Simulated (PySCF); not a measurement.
**Run report: NiAs4H12, core-level calculation**

- system: NiAs4H12 (Ni(AsH3)4)
- method: xps (PySCF 2.14.0)

The run did not end well. It belongs to a series of runs on one base structure; here: 4 CO to AsH3.

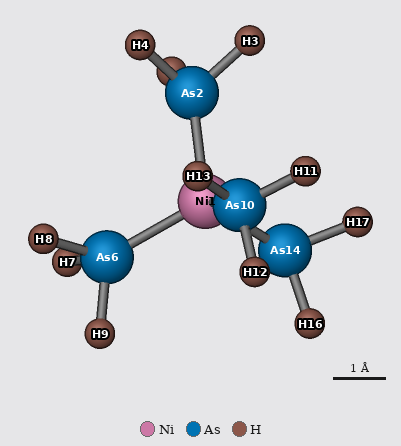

Fig. 1: The structure (ball-and-stick view, seen at a tilt; atoms are numbered from 1 in the order of the input). Sticks mark near contacts. Bond lengths as drawn: As–H 1.53 Å and As–Ni 2.22 to 2.23 Å.

### Input file
```
{"job": {"kind": "xps", "metal_2p": true}, "charge": 0, "multiplicity": 1}
Ni     0.014137    -0.003607     0.010633
As    -0.233400    -0.045766     2.223468
H     -1.603383    -0.006400     2.897380
H      0.348620     1.025214     3.143614
H      0.263395    -1.193321     3.100386
As     2.178436     0.001565    -0.508590
H      3.157564    -1.072281    -0.039509
H      3.110998     1.146872    -0.120368
H      2.682847    -0.041043    -1.949510
As    -0.955620     1.821639    -0.812427
H     -2.443278     2.111400    -0.623212
H     -0.990673     2.142739    -2.304854
H     -0.539801     3.239292    -0.424973
As    -0.973366    -1.786833    -0.882874
H     -0.530899    -3.221492    -0.602498
H     -1.063833    -2.013434    -2.390336
H     -2.450282    -2.105124    -0.656102
```

The first line tells a small driver script what to run in PySCF; the rest is the geometry in Å.

Command:
```bash
OMP_NUM_THREADS=1 python <driver script> task.json out
```

### The program's output
```
ValueError: matmul: Input operand 1 has a mismatch in its core dimension 0, with gufunc signature (n?,k),(k,m?)->(n?,m?) (size 1 is different from 3)
```

### What the run reported

| quantity | value |
| --- | --- |
| outcome | ended with an error |
| hardware | 1 CPU thread, shared host |
| wall time | 2.7 min |
| peak memory | 0.81 GiB |

The run ended with an error.
